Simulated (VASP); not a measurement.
# A series of single points on YbB

System: YbB (2 atoms in the cell).
Method: Kohn-Sham DFT of a periodic cell, PBE, VASP PAW PBE potentials, recommended, spin-polarised (VASP 6.6.1).

The 7 runs differ only in the geometry, by an even scaling of the cell at fixed fractional positions. The structure was built on a prototype by a generator; it need not be a known phase.

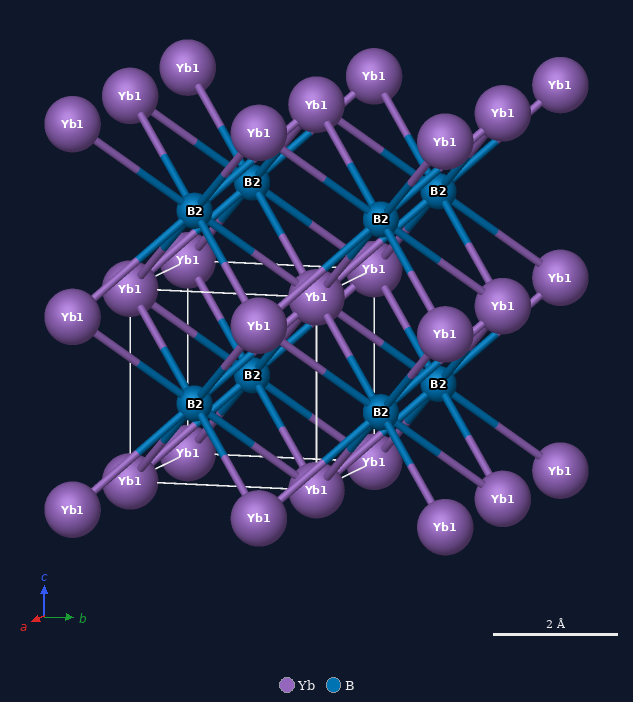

Figure 1. The structure of run 4 (ball-and-stick view of the cell of the calculation, repeated 2 × 2 × 2, seen slightly off an axis; atoms are numbered from 1 in the order of the input).

**INCAR of run 4**
```
SYSTEM = YbB
PREC     = Accurate       ! precision mode
ENCUT    = 520            ! plane-wave cutoff, eV
EDIFF    = 1E-7           ! SCF threshold, eV
ISMEAR   = -1             ! smearing method
SIGMA    = 0.05           ! smearing width, eV
LREAL    = .FALSE.        ! projectors in reciprocal space
LASPH    = .TRUE.         ! aspherical terms in the spheres
NELM     = 100            ! most SCF steps
ALGO     = Normal         ! electronic algorithm
ISIF     = 2              ! what is computed and relaxed
LWAVE    = .FALSE.        ! write WAVECAR
LCHARG   = .FALSE.        ! write CHGCAR
ISPIN    = 2              ! spin polarisation
MAGMOM   = 1 0            ! initial moments
LORBIT   = 11             ! projections on sites
LMAXMIX  = 6              ! l up to which the mixer works
GGA      = PE             ! functional
NBANDS   = 24             ! bands
```

**KPOINTS of run 4**
```
regular mesh
0
G
  8 8 8
  0 0 0
```

**POSCAR of run 4**
```
YbB
1.0
    3.1688500000      0.0000000000      0.0000000000
    0.0000000000      3.1688500000      0.0000000000
    0.0000000000      0.0000000000      3.1688500000
Yb B
1 1
Direct
    0.0000000000      0.0000000000      0.0000000000
    0.5000000000      0.5000000000      0.5000000000
```

Command:
```bash
cat potpaw_PBE.64/Yb/POTCAR potpaw_PBE.64/B/POTCAR > POTCAR
mpirun -np 1 vasp_std > vasp.out
```

Lattice vectors (Å) and fractional positions of run 4:
```
   3.168850    0.000000    0.000000
   0.000000    3.168850    0.000000
   0.000000    0.000000    3.168850
Yb  0.000000  0.000000  0.000000
B   0.500000  0.500000  0.500000
```

Run 6 has the same physical settings and fractional positions; its lattice vectors (Å) are:
```
   3.210550    0.000000    0.000000
   0.000000    3.210550    0.000000
   0.000000    0.000000    3.210550
```

**Results, with one run withheld**

| run | volume per atom (Å³) | free energy per atom, from the lowest run given (meV) | pressure (GPa) |
| --- | --- | --- | --- |
| 1 | 14.956 | 17.48 | 5.44 |
| 2 | 15.274 | 7.69 | 3.76 |
| 3 | 15.592 | 2.01 | 1.60 |
| 4 | 15.910 | 0.00 | 0.49 |
| 5 | 16.228 | 1.32 | −1.68 |
| 6 | 16.547 | ? | ? |
| 7 | 16.865 | 12.72 | −4.60 |

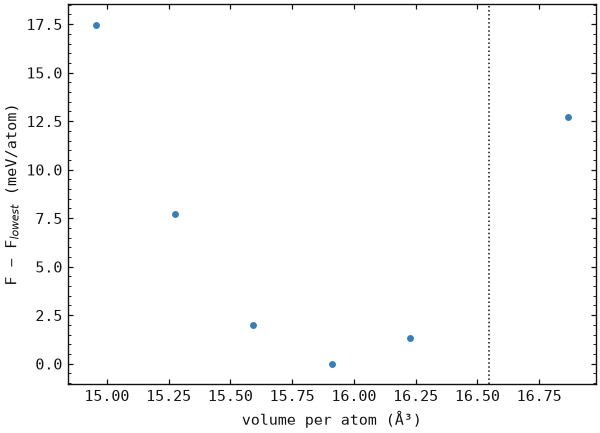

Figure 2. Free energy per atom of the runs given; the dotted line marks run 6.

Estimate the energy of run 6 from the others.

A cubic polynomial in V^(−2/3) (the Birch–Murnaghan form), fitted to the 6 runs given, misses them by at most 0.01 meV per atom. With x = V^(−2/3) − 0.15893 Å⁻², it reads F = 0.38115 + 767.6 x + 3.7402e+05 x² + 1.5301e+05 x³ (meV per atom). At run 6 it gives 5.67 meV per atom, and the run itself gives 5.66. The slope of the fit gives a pressure −dF/dV of −2.89 GPa there, and the run prints −3.05 GPa. The two needn't agree exactly: the fit is approximate, and the printed stress is taken on a finite basis. The fit has its minimum at 15.937 Å³ per atom, where V d²F/dV² gives 83.2 GPa: the bulk modulus at this level, since symmetry fixes the shape and the positions.

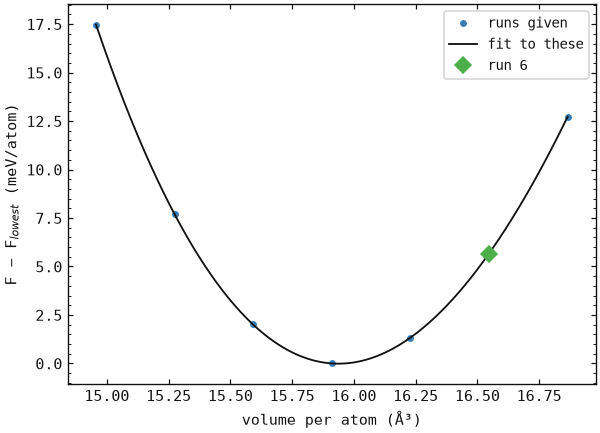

Figure 3. The fit and the withheld run.

**OSZICAR and lines of OUTCAR (run 6)**
```
N       E                     dE             d eps       ncg     rms          rms(c)
DAV:   1     0.131579299042E+03    0.13158E+03   -0.92927E+03  4912   0.754E+03
DAV:   2     0.576738893397E+01   -0.12581E+03   -0.11812E+03  4664   0.734E+02
DAV:   3    -0.782995912527E+01   -0.13597E+02   -0.13199E+02  4552   0.104E+02
DAV:   4    -0.106458164761E+02   -0.28159E+01   -0.27664E+01  6056   0.324E+01
DAV:   5    -0.109156620673E+02   -0.26985E+00   -0.25937E+00  5040   0.997E+00    0.400E+01
DAV:   6    -0.249798982231E+02   -0.14064E+02   -0.58957E+01  4200   0.533E+02    0.382E+02
DAV:   7    -0.245985052503E+02    0.38139E+00   -0.39955E+00  4256   0.179E+01    0.392E+02
DAV:   8    -0.242240914226E+02    0.37441E+00   -0.29796E-01  6208   0.462E+00    0.398E+02
DAV:   9    -0.250772130237E+02   -0.85312E+00   -0.33290E+00  5440   0.144E+01    0.464E+02
DAV:  10    -0.256152115765E+02   -0.53800E+00   -0.18187E-01  4936   0.255E+00    0.472E+02
[... 65 further cycles ...]
DAV:  76    -0.954128478532E+01   -0.14781E-04   -0.35549E-06  5728   0.106E-01    0.127E-01
DAV:  77    -0.954128942279E+01   -0.46375E-05   -0.11848E-06  5800   0.562E-02    0.101E-01
DAV:  78    -0.954128738907E+01    0.20337E-05   -0.46610E-07  3704   0.355E-02    0.880E-02
DAV:  79    -0.954129209163E+01   -0.47026E-05   -0.34681E-06  4736   0.109E-01    0.543E-02
DAV:  80    -0.954129438429E+01   -0.22927E-05   -0.60502E-06  4968   0.133E-01    0.201E-02
DAV:  81    -0.954129514223E+01   -0.75794E-06   -0.10989E-06  5264   0.304E-02    0.198E-02
DAV:  82    -0.954129533480E+01   -0.19257E-06   -0.14690E-07  2752   0.146E-02    0.180E-02
DAV:  83    -0.954129574073E+01   -0.40592E-06   -0.16013E-07  2568   0.249E-02    0.109E-02
DAV:  84    -0.954129593133E+01   -0.19060E-06   -0.12124E-07  2432   0.206E-02    0.360E-03
DAV:  85    -0.954129594782E+01   -0.16496E-07   -0.34448E-08  2080   0.672E-03
   1 F= -.95412959E+01 E0= -.95307016E+01  d E =-.211887E-01  mag=     0.0004
[... from OUTCAR:]
  free energy    TOTEN  =        -9.54129595 eV
  energy without entropy =       -9.52010724  energy(sigma->0) =       -9.53070160
 E-fermi :   2.9759     XC(G=0): -11.3741     alpha+bet :-11.0553
  free  energy   TOTEN  =        -9.5412959478 eV
  energy  without entropy=       -9.5201072428  energy(sigma->0) =       -9.53070160
```

Wall times with 2 atoms in the input: PBE single point, 65 s; PBE equation of state (6 runs), 73 s to 2.8 min each. They ran on one MPI rank of Intel Xeon Platinum 8559C (Emerald Rapids). This isn't a like-for-like benchmark. The hosts were shared with other jobs.
